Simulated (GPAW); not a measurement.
# 1T-BiTeI monolayer: dipole along the normal against field, fitted and tested on a withheld row

System: 1T-BiTeI monolayer, 1 I, 1 Bi and 1 Te in the cell. Cell as run: a = 4.419, b = 4.419, c = 21.772 Å, angles 90.0, 90.0, 120.0°, 3 atoms. From the study “Screening of a field by 1T-BiTeI monolayer”.

Method: GPAW, PAW setups; layer in a repeated cell with vacuum, relaxation of atoms and in-plane cell; induced dipole against applied field (GPAW 26.7.0). Settings shared by all rows: cutoff 400 eV. The levels nearest the Fermi level on the mesh lie 1.51 eV apart, so the slab is gapped there: the smearing puts the Fermi level inside the gap, and from either face the ionisation energy is the work function plus 0.81 eV. Both are Kohn-Sham levels on the mesh, and semilocal gaps are too small, so the affinity tends to come out too large and the ionisation energy too small. The relaxation of atoms and cell ran in a fully periodic cell without the dipole layer, so the atoms of this polar layer felt a small spurious field. The layer's cell and atoms come from the relaxation; spin-orbit coupling and temperature are left out.

The table, with one value held back:

| field (V/Å) | dipole along the normal (e·Å) |
| --- | --- |
| -0.2 | -0.0782 |
| -0.1 | -0.0219 |
| -0.05 | 0.0063 |
| 0 | 0.0343 |
| 0.05 | 0.0626 |
| 0.1 | 0.0907 |
| 0.2 | ? |
| 0.3 | 0.2032 |

**Question.** What dipole along the normal should the row at field = 0.2 V/Å hold? Fit a suitable law to the other rows.

**Law.** In a weak field the induced dipole is proportional to the field, so the points should lie on a straight line whose intercept is the permanent dipole. In symbols, p = c0 + c1 F, with dipole along the normal in e·Å.

**Fit.** Least squares on 7 rows: the means are 0.0142857 for F and 0.0424286 for the value; the sums about the means are Sxx = 0.153571 and Sxy = 0.0864321. So c1 = Sxy/Sxx = 0.562814 and c0 = 0.0424286 − c1 × 0.0142857 = 0.034388.

| field (V/Å) | computed | fit | computed − fit |
| --- | --- | --- | --- |
| -0.2 | -0.0782 | -0.07817 | -0.00003 |
| -0.1 | -0.0219 | -0.02189 | -0.00001 |
| -0.05 | 0.0063 | 0.00625 | 0.00005 |
| 0 | 0.0343 | 0.03439 | -0.00009 |
| 0.05 | 0.0626 | 0.06253 | 0.00007 |
| 0.1 | 0.0907 | 0.09067 | 0.00003 |
| 0.3 | 0.2032 | 0.20323 | -0.00003 |

The slope, 0.563 e Å²/V, is the response of the cell; times 14.40 eV Å it is a polarisability volume α of 8.1 Å³. Over the cell's area of 16.91 Å², 4πα/A = 6.02 Å, which in a slab model is d (1 − 1/ε).

**Prediction.** At field = 0.2 V/Å the law predicts 0.14695 e·Å. The computed value is 0.1470 e·Å, within one unit of its last digit of the prediction. The row lies between fitted rows, so this is an interpolation. The miss is of the size of the rounding of the printed values.

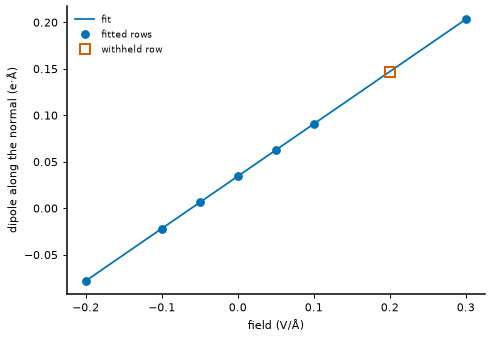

The rows, the fitted law and the withheld row.

Wall times in the study that this comes from, which may hold more runs than are used here (GPAW, whole script, PBE, BiTeI, 3 atoms, k-mesh 9×9, cutoff 400 eV): 8 runs, 41 s to 2.2 min each, on 1 thread of Arm Neoverse V1, shared host.

[Hosts, paths, dates, database ids (printed as entryN), source tags and the programs' standing remarks are cut or masked in the printed files.]
